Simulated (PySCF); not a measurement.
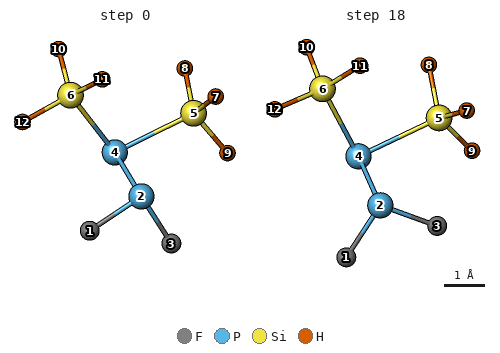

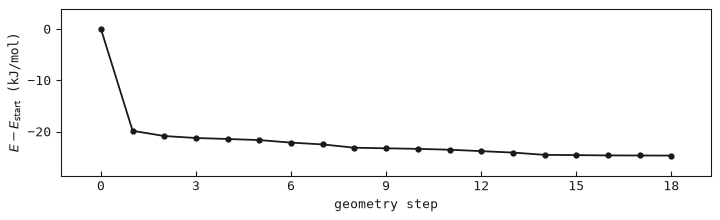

First and last geometry of a relaxation of Si2P2H6F2, with the history of the run. Style: ball-and-stick. Shown at a tilt.

The start comes from GFN2-xTB. Its atoms were then displaced at random by about 0.01 Å.

Level of theory: PBE0-D3(BJ)/def2-SVP geometry optimisation, gas phase (PySCF). 

### Read the history and describe the run.

It converged. The energy falls by 24.7 kJ/mol in 18 geometry steps. F1 moves most after the best rigid fit: 0.85 Å. By element the largest moves are F 0.85 Å, H 0.46 Å, P 0.38 Å, Si 0.19 Å. Among the contacts that change: P2–P4 2.163 → 2.239 Å, Si5–H7 1.453 → 1.494 Å, Si6–H11 1.458 → 1.496 Å, P4–Si5 2.232 → 2.269 Å. Among the angles between lasting bonds that change: Si5–P4–Si6 102.4° → 95.5°, P2–P4–Si6 90.0° → 95.5°, P4–Si5–H9 105.0° → 109.4°. Among other motions, groups turn about P2–P4 by about 40°.

Run time: the PBE0-D3(BJ)/def2-SVP geometry optimisation behind this (12 atoms in its input) took 2.1 min of wall time on one thread of Arm Neoverse V2, with a peak memory of 0.56 GiB. The host was shared with other jobs.
